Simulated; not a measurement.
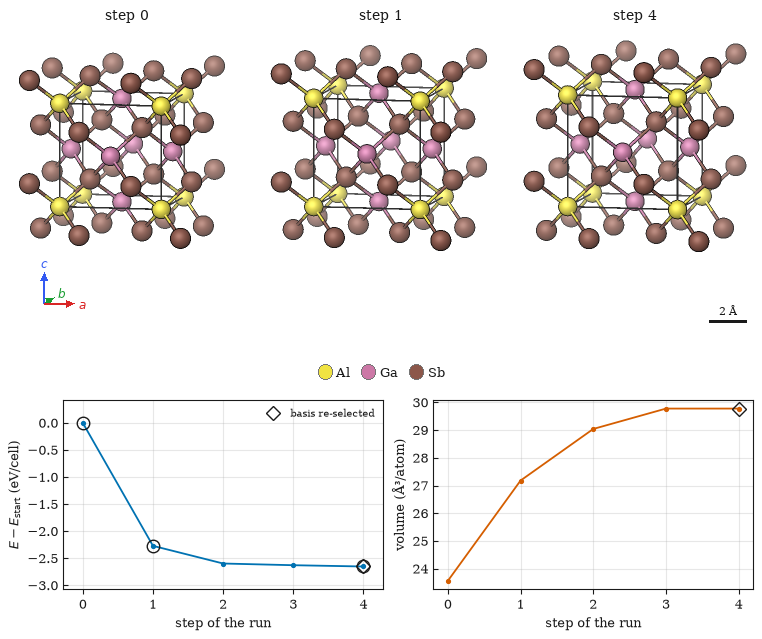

Frames of a relaxation of solid AlGa3Sb4 (a generated structure, set up in P-43m) (coarse preliminary run), marked on the history of the run. The picture is a ball-and-stick view of the cell of the calculation, seen slightly off an axis.

The calculation used DFT PBE, scalar-relativistic, plane waves, PAW.

Input
```yaml
crystal:
  lattice:
    - [5.7337330051, 0.0, 0.0]
    - [0.0, 5.7337330051, 0.0]
    - [0.0, 0.0, 5.7337330051]
  atoms:
    - { symbol: Al, position: [0.0, 0.0, 0.0] }
    - { symbol: Ga, position: [0.5, 0.5, 0.0] }
    - { symbol: Ga, position: [0.5, 0.0, 0.5] }
    - { symbol: Ga, position: [0.0, 0.5, 0.5] }
    - { symbol: Sb, position: [0.75571442, 0.75571442, 0.24428558] }
    - { symbol: Sb, position: [0.75571442, 0.24428558, 0.75571442] }
    - { symbol: Sb, position: [0.24428558, 0.75571442, 0.75571442] }
    - { symbol: Sb, position: [0.24428558, 0.24428558, 0.24428558] }
basis:
  ecutwfc: 420
kpoints:
  mp_grid: { grid: [4, 4, 4] }
hamiltonian:
  xc: pbe
scf:
  occupations: { method: gaussian, width: 0.1 }
output:
  forces: true
  stress: true
  eigenvalues: true
relax:
  adjacent_minimum: "off"
  f_tol: 0.05
  max_steps: 80
  cell: { stress_tol: 0.5 }
```

Run as
```bash
dft run input.yaml --threads 4 --pin off --max-ram 12288MiB --backend cpu --events-out ev --progress --plain --runs-dir out
```

What happens along the run?

The energy falls by 2.651 eV per cell of the calculation in 3 accepted moves (4 points after the start). The largest force component goes from 0.65 to 0.0048 eV/Å. The pressure goes from 19.76 to 0.40 GPa. At 1 point the geometry stayed and the basis and grid were re-selected for the new cell (energy shift of 23.7 meV per cell of the calculation at most each time). The largest moves relative to the cell, 0.062 Å, are those of Sb5, Sb6, Sb7 and Sb8. Sb8 goes along [1 1 1]. Ga and Al stay in place. Cell: a = b = c 5.734 → 6.199 Å (+8.1 %). Volume +26.4 %. Near-neighbour distances that change, for instance: Al1–Sb5 2.426 → 2.685 Å, Ga2–Sb5 2.502 → 2.684 Å. Among the angles between lasting bonds that change: Sb5–Ga2–Sb8 111.9° → 109.4°. The space group stays P-43m (No. 215). Cost: 13 s on 4 threads of Oxide Virtual Turin-like Processor (Zen 5), on a shared host, peak memory 0.75 GiB. Energy changes below include the shifts from bases selected anew. From step 0 to 1: Sb atoms move most (0.05 Å), volume +15.4 %, energy −2.270 eV per cell of the calculation. From step 1 to 4: volume +9.6 %, energy −0.381 eV per cell of the calculation.

```tsv
step	E − E(0), meV/atom	largest force component, eV/Å	pressure, GPa	volume, Å³/atom	note
0	0.00	0.6515	19.76	23.563	
1	-283.73	0.0858	5.76	27.182	
2	-324.48	0.0465	1.53	29.044	
3	-328.41	0.0043	0.23	29.780	
4	-331.37	0.0048	0.40	29.780	same geometry, new basis
```
